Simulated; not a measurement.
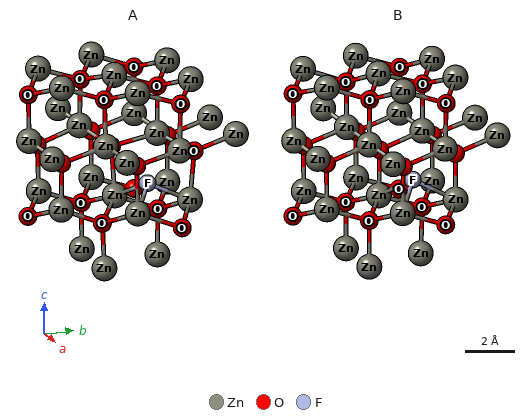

Two geometries of a defect cell of composition Zn$_{96}$O$_{96}$F (cell charge −1), drawn at one scale. One is the start of a relaxation, the other its converged end. Style: ball-and-stick. Shown: the atoms within 5.0 Å of the atom that moves most (axes of the cell of the calculation (origin shifted)), slightly off an axis.

These are results of DFT, PBEsol, PAW, plane waves, not measurements. Set-up: plane-wave cutoff 420 eV; k-point mesh 1 × 1 × 1; mesh shifted by (0.25, 0.25, 0.25); no spin polarisation; atoms relaxed in a fixed cell; force threshold 0.03 eV/Å; at most 80 steps.

Question: Which geometry has the lower energy?

Answer: Structure A is the relaxed one. Over 4 geometry steps the energy falls by 2.887 eV per cell of the calculation. Largest force component: 2.7 eV/Å at the start, 0.011 eV/Å at the end. The largest move is that of an O atom, 0.22 Å along [−2 −1 2]. By element the largest moves are O 0.22 Å, Zn 0.15 Å, F 0.15 Å. The cell doesn't change. Near-neighbour distances that change, for instance: O–Zn 1.946 → 2.082 Å, F–Zn 2.133 → 2.030 Å, O–Zn 1.939 → 2.040 Å, O–Zn 1.986 → 2.082 Å. Bond angles that change, for instance: O–Zn–O 108.5° → 124.6°, O–Zn–O 108.3° → 124.4°, Zn–O–Zn 110.8° → 100.7°.

Limits of the set-up: the cell is charged, on a uniform background, and energies carry no finite-size correction.

Run time: the PBEsol relaxation behind this (193 atoms in its input) needed 13 s (wall time) on one NVIDIA GB200 GPU, with 8 threads of Arm Neoverse V2. Command: `dft run in.yaml --threads 8 --pin off --max-ram 118750MiB --runs-dir r --events-out ev --progress --plain --backend cuda --devices 0, --max-vram 170GiB`. The host was shared with other jobs. The program was a development build.
